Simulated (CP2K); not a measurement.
# Near-edge X-ray absorption of chloroacetaldehyde by TDDFT, part 3 of 3

Where do the core excitations of chloroacetaldehyde lie (Cl L₂,₃ and C K edges), and which settings decide that?

CP2K 2026.2; core excitations of chloroacetaldehyde by linear-response TDDFT with core-valence separation.

So far. Step 9 (Another basis, Cl L₂,₃ edge): The lowest line over the strength cut lies at 198.53 eV, against 198.54 eV (PBEh(45%), aug-pc-1). Step 10 (Another basis, C K edge): Against PBEh(45%) in aug-pc-1, the leading lines move by -0.02 eV (C2, to 281.30) and +0.09 eV (C3, to 282.88). The next line of C2 over the strength cut lies 5.46 eV higher, against 5.30.

### Step 11. A changed run, Cl L₂,₃ edge

Level of this step: core excitations by linear-response TDDFT with core-valence separation, all-electron GAPW, PBEh(45%), spin-orbit coupling (CP2K).

In this try the input is made faulty on purpose, to show what that does.

File run.inp:

```
&GLOBAL
  PROJECT mol
  RUN_TYPE ENERGY
  PRINT_LEVEL LOW
  PREFERRED_DIAG_LIBRARY SCALAPACK
&END GLOBAL
&FORCE_EVAL
  &DFT
    BASIS_SET_FILE_NAME EMSL_BASIS_SETS
    POTENTIAL_FILE_NAME POTENTIAL
    AUTO_BASIS RI_XAS MEDIUM
    CHARGE 0
    &MGRID
      CUTOFF 300
      REL_CUTOFF 50
      NGRIDS 5
    &END MGRID
    &QS
      METHOD GAPW
    &END QS
    &POISSON
      PERIODIC NONE
      PSOLVER WAVELET
    &END POISSON
    &SCF
      SCF_GUESS ATOMIC
      EPS_SCF 1.0E-07
      MAX_SCF 60
    &END SCF
    &RELATIVISTIC
      METHOD ZORA
      ZORA_TYPE MP
      TRANSFORMATION ATOM
    &END RELATIVISTIC
    &XC
      &XC_FUNCTIONAL
        &HYB_GGA_XC_PBEH
          _BETA 0.45
        &END HYB_GGA_XC_PBEH
      &END XC_FUNCTIONAL
      &HF
        FRACTION 0.45
        &MEMORY
          MAX_MEMORY 4800
        &END MEMORY
      &END HF
    &END XC
    &XAS_TDP
      &DONOR_STATES
        DEFINE_EXCITED BY_INDEX
        ATOM_LIST 4
        STATE_TYPES 2p
        N_SEARCH 8
        LOCALIZE
      &END DONOR_STATES
      TAMM_DANCOFF T
      N_EXCITED 16
      EXCITATIONS RCS_SINGLET
      EXCITATIONS RCS_TRIPLET
      SOC
      GRID Cl 150 200
      &KERNEL
        RI_REGION 3
        &XC_FUNCTIONAL
          &HYB_GGA_XC_PBEH
            _BETA 0.45
          &END HYB_GGA_XC_PBEH
        &END XC_FUNCTIONAL
        &EXACT_EXCHANGE
          FRACTION 0.45
        &END EXACT_EXCHANGE
      &END KERNEL
    &END XAS_TDP
    &LOCALIZE
    &END LOCALIZE
  &END DFT
  &SUBSYS
    &CELL
      ABC 5 5 5
      PERIODIC NONE
    &END CELL
    &TOPOLOGY
      &CENTER_COORDINATES
      &END CENTER_COORDINATES
    &END TOPOLOGY
    &COORD
      O     1.561110   -0.132775   -1.088474
      C     0.902497   -0.029921   -0.069914
      C    -0.613821   -0.098414   -0.062207
      Cl   -1.273501    1.167759    1.028738
      H     1.378409    0.116292    0.928642
      H    -0.939103   -1.071662    0.332975
      H    -1.015591    0.048722   -1.069760
    &END COORD
    &KIND O
      BASIS_SET aug-pc-1
      POTENTIAL ALL
    &END KIND
    &KIND C
      BASIS_SET aug-pc-1
      POTENTIAL ALL
    &END KIND
    &KIND Cl
      BASIS_SET aug-pc-1
      POTENTIAL ALL
    &END KIND
    &KIND H
      BASIS_SET aug-pc-1
      POTENTIAL ALL
    &END KIND
  &END SUBSYS
&END FORCE_EVAL
```

Command:

```console
$ OMP_NUM_THREADS=2 cp2k.psmp -i run.inp -o run.out
```

Numbers of over 12 decimals in the logs are rounded to 6 here.

Output:

```text
[banner, memory and clock lines left out]
 [... set-up lines ...]
 [... banner ...]
 TOTAL NUMBERS AND MAXIMUM NUMBERS
  Total number of            - Atomic kinds:                                   4
                             - Atoms:                                          7
                             - Shell sets:                                    47
                             - Shells:                                        53
                             - Primitive Cartesian functions:                 89
                             - Cartesian basis functions:                    131
                             - Spherical basis functions:                    123
  Maximum angular momentum of the orbital basis functions:                     2
 SCF PARAMETERS         Density guess:                                    ATOMIC
                        max_scf:                                              60
                        max_scf_history:                                       0
                        max_diis:                                              4
                        eps_scf:                                        1.00E-07
                        eps_scf_history:                                0.00E+00
                        eps_diis:                                       1.00E-01
                        eps_eigval:                                     1.00E-05
                        level_shift [a.u.]:                             0.000000
                        Mixing method:                           DIRECT_P_MIXING
                        No outer SCF
 Extrapolation method: initial_guess
 Number of electrons:                                                         40
 Number of occupied orbitals:                                                 20
 Number of molecular orbitals:                                                20
 Number of orbital functions:                                                123
 Number of independent orbital functions:                                    123
 SCF WAVEFUNCTION OPTIMIZATION
  Step     Update method      Time    Convergence         Total energy    Change
 *** WARNING in pw/ps_wavelet_methods.F:234 :: Density non-zero on the ***
 *** edges of the unit cell: wrong results in WAVELET solver           ***
     1 P_Mix/Diag. 0.40E+00    5.8   491.90805409      -615.9650292875 -6.16E+02
 *** WARNING in pw/ps_wavelet_methods.F:234 :: Density non-zero on the ***
 *** edges of the unit cell: wrong results in WAVELET solver           ***
     2 P_Mix/Diag. 0.40E+00    0.4   301.83977423      -615.7494822348  2.16E-01
 *** WARNING in pw/ps_wavelet_methods.F:234 :: Density non-zero on the ***
 *** edges of the unit cell: wrong results in WAVELET solver           ***
     3 P_Mix/Diag. 0.40E+00    0.4   154.06510272      -615.7350610342  1.44E-02
 *** WARNING in pw/ps_wavelet_methods.F:234 :: Density non-zero on the ***
 *** edges of the unit cell: wrong results in WAVELET solver           ***
     4 P_Mix/Diag. 0.40E+00    0.4    99.55972891      -615.7721546967 -3.71E-02
[...]
35 P_Mix/Diag. 0.40E+00    0.4     0.09603908      -615.9062742443 -5.43E-07
[...]
36 DIIS/Diag.  0.12E-03    0.4     0.39279386      -615.9062747034 -4.59E-07
[...]
37 P_Mix/Diag. 0.40E+00    0.4     0.01673659      -615.9062776069 -2.90E-06
[...]
38 DIIS/Diag.  0.32E-05    0.4     0.02114847      -615.9062776087 -1.81E-09
[...]
39 DIIS/Diag.  0.65E-05    0.4     0.00130256      -615.9062776158 -7.07E-09
[...]
40 DIIS/Diag.  0.62E-05    0.4     0.00698836      -615.9062776161 -2.46E-10
[...]
*** WARNING in pw/ps_wavelet_methods.F:234 :: Density non-zero on the ***
 *** edges of the unit cell: wrong results in WAVELET solver           ***
    59 DIIS/Diag.  0.12E-06    0.4     0.00002334      -615.9062776218  9.58E-11
 *** WARNING in pw/ps_wavelet_methods.F:234 :: Density non-zero on the ***
 *** edges of the unit cell: wrong results in WAVELET solver           ***
    60 DIIS/Diag.  0.11E-06    0.4     0.00002347      -615.9062776218 -1.47E-11
  Leaving inner SCF loop after reaching    60 steps.
  Electronic density on regular grids:        -27.5247406300       12.4752593700
  Core density on regular grids:               40.0000000000       -0.0000000000
  Hard and soft densities (Lebedev):         -318.0979042306     -305.6226452887
  Total Rho_soft + Rho1_hard - Rho1_soft      -39.9999995719
  Total charge density (r-space):               0.0000004281
  Total Rho_soft + Rho0_soft (g-space):        -0.0000002649
  Overlap energy of the core charge distribution:               3.57118e-06
  Self energy of the core charge distribution:               -334.209462
  Core Hamiltonian energy:                                   -290.232479
  Hartree energy:                                             101.159146
  Exchange-correlation energy:                                 -7.993513
  Hartree-Fock Exchange energy:                               -20.556082
  GAPW| Exc from hard and soft atomic rho1:                   -18.934462
  GAPW| local Eh = 1 center integrals:                        -45.139429
  Total energy:                                              -615.906278
 *******************************************************************************
 *   ___                                                                       *
 *  /   \                                                                      *
 * [ABORT]                                                                     *
 *  \___/     SCF run NOT converged. To continue the calculation regardless,   *
 *    |             please set the keyword IGNORE_CONVERGENCE_FAILURE.         *
 *  O/|                                                                        *
 * /| |                                                                        *
 * / \                                                            qs_scf.F:702 *
 *******************************************************************************
```

The job ended after 30 s (2 threads of Arm Neoverse V1, shared host; peak memory 0.5 GiB).

The run stopped without converging, so none of its numbers is a property of the system.

The fault put into the input: the box is far too small for the diffuse states.

### Step 12. The Cl L₂,₃ edge level by level

| level | exact exchange (%) | Cl4 (eV) |
| --- | --- | --- |
| PBE0 | 25 | 194.1 |
| PBEh(45%) | 45 | 198.5 |
| PBEh(45%) + GW2X | 45 | 202.3 |

First maxima of the broadened partial spectra.

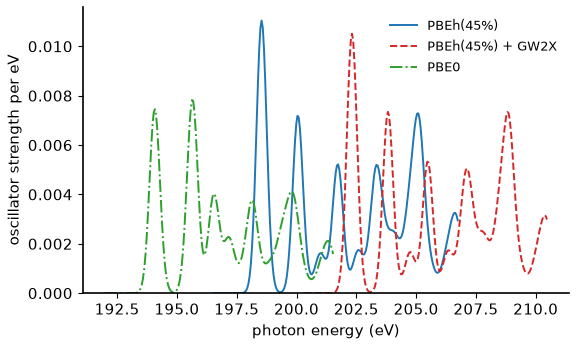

The spectrum at each level.

### Step 13. The C K edge level by level

| level | exact exchange (%) | C2 (eV) | C3 (eV) |
| --- | --- | --- | --- |
| PBE0 | 25 | 276.32 | 278.21* |
| PBEh(45%) | 45 | 281.32 | 282.79 |
| PBEh(45%) + GW2X | 45 | 288.04 | 288.51 |

Leading lines; a star marks one with a weaker line over the strength cut below it.

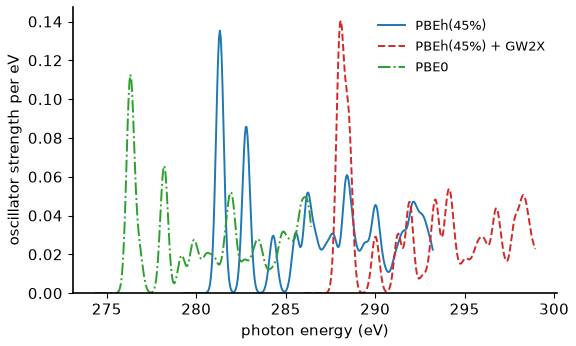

The spectrum at each level.

### Step 14. Outcome

```yaml
c_1s_ionisation_energy_pbeh_45_gw2x: C2 295.74 and C3 293.75 eV
cl_l_edge_leading_lines_pbeh_45_gw2x: Cl4 202.32 eV
c_k_edge_leading_lines_pbeh_45_gw2x: C2 288.04 eV and C3 288.51 eV
```

**Reading.** At the C K edge the leading line of C2 moves from 276.3 eV (PBE0) to 281.3 eV (PBEh(45%)); with GW2X it lies at 288.0 eV (PBEh(45%)). At PBEh(45%) + GW2X the leading lines run from C2 (bonded to C, O and H) to C3 (bonded to C, Cl and 2 H) over 0.47 eV. Lines are vertical, at one geometry, with no vibrational structure. GW2X ionisation energies and lines can be off by 1 to 2 eV either way, and a good line position may hide errors that cancel. Rydberg lines, and the discretised continuum above threshold, depend on the basis and the box.

[Banner, clock and machine lines of the logs are left out without a mark of their own.]

[Logs are printed without paths, hosts, clocks, repeated set-up lines and the standing remarks that a program may print on its own settings, such as how far it seeks lower states.]

[Hosts, paths, dates, database ids (printed as entryN), source tags and the programs' standing remarks are cut or masked in the printed files.]
